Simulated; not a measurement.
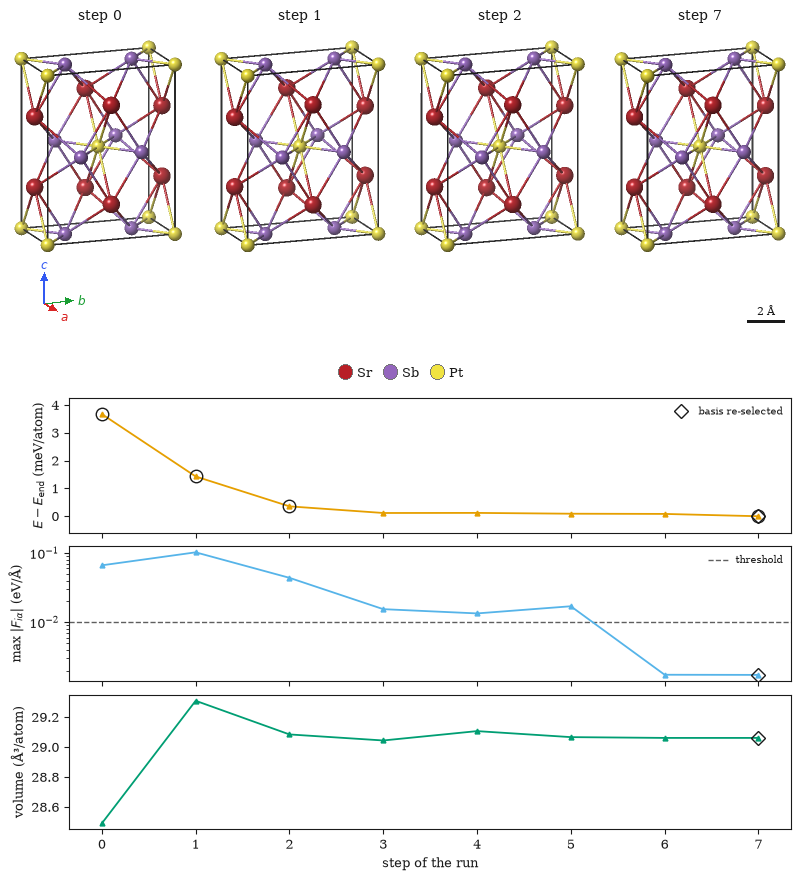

Frames of a relaxation of solid Sr₂Sb₂Pt (built on the K2Te2Pd-71 type type), marked on the history of the run. A ball-and-stick model of the conventional cell (2 times the calculation's cell), seen slightly off an axis. Lengths and directions refer to the drawn axes.

Level of theory: DFT, r2SCAN+rVV10, plane waves, PAW. (plane-wave cutoff 500 eV; k-point mesh 6 × 6 × 6; occupations fermi dirac; smearing width 0.03 eV; no spin polarisation; cell and atoms relaxed; force threshold 0.01 eV/Å; at most 120 steps)

Q: What happens along the run?

A: The energy falls by 3.7 meV per atom in 6 accepted moves (7 points after the start). Largest force component: 0.067 eV/Å at the start, 0.0017 eV/Å at the end. Pressure: 1.05 GPa at the start and 0.00 GPa at the end. At 1 point the geometry stayed and the basis and grid were re-selected for the new cell (energy shift of 0.1 meV per atom at most each time). The largest moves relative to the cell, 0.019 Å, are those of Sb atoms. Largest moves by element: Sb 0.019 Å, Sr 0.003 Å. Pt stays in place. The drawn cell changes as follows: a 4.097 → 4.071 Å (−0.6 %), b 7.353 → 7.562 Å (+2.8 %), c 9.458 → 9.439 Å (−0.2 %); the volume changes by +2.0 %. Some distances before and after: Sb–Sr 3.429 → 3.460 Å, Sb–Sr 3.272 → 3.287 Å, Pt–Sb 2.696 → 2.707 Å, Pt–Sr 3.440 → 3.430 Å. The space group stays Immm (No. 71). Cost: 8.2 min on 2 threads of Intel(R) Xeon(R) Processor @ 2.50GHz (Skylake/Cascade Lake) (shared host), peak memory 1.4 GiB. Energy changes below include the shifts from bases selected anew. From step 0 to 1: Sr atoms move most (0.03 Å), volume +2.9 %, energy −2.2 meV per atom. From step 1 to 2: volume −0.8 %, energy −1.1 meV per atom. From step 2 to 7: energy −0.4 meV per atom.
